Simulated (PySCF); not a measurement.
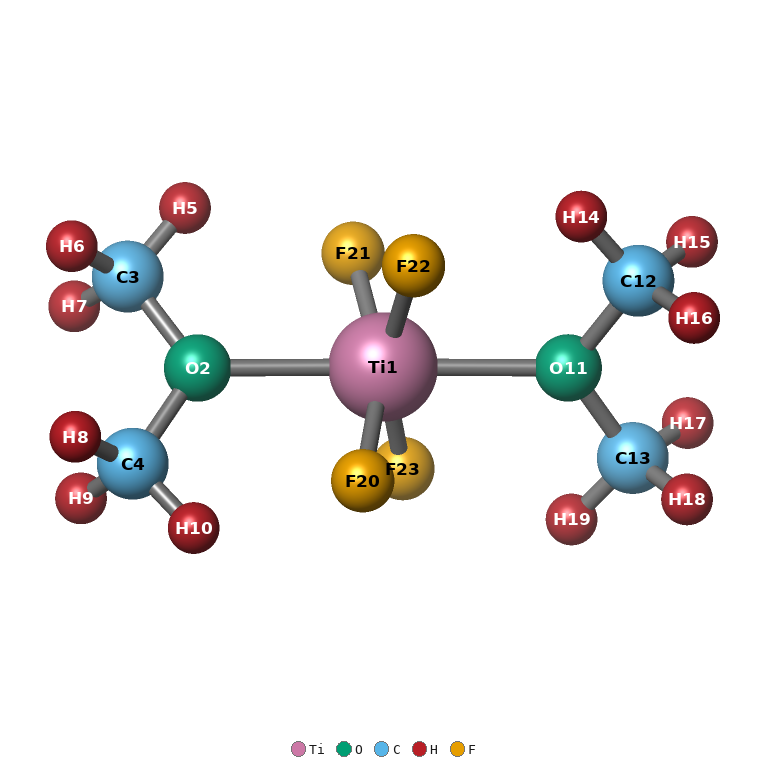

Charge 0, singlet. Computed geometry: PBE0-D3(BJ)/def2-SVP optimisation. No frequency run is at hand to confirm it as a minimum. Level of theory: delta-SCF UKS SCAN, pcX-2 on the ionised atom (unc-x2c-TZVPall on a metal), pcseg-1 elsewhere, spin-free X2C (PySCF 2.14.0).

Give the core-electron binding energies (to vacuum; p and d levels without spin–orbit splitting) of Ti1 2p, O2 1s, C3 1s, F20 1s.

| atom | level | binding energy (eV) |
| --- | --- | --- |
| Ti1 | 2p | 466.2 |
| O2 | 1s | 539.8 |
| C3 | 1s | 292.6 |
| F20 | 1s | 690.1 |

The PySCF run behind this (23 atoms in its input) took 2 min (wall time) on 2 threads of Intel Xeon Platinum 8259CL, with a peak memory of 1.5 GiB. The host was shared with other jobs.
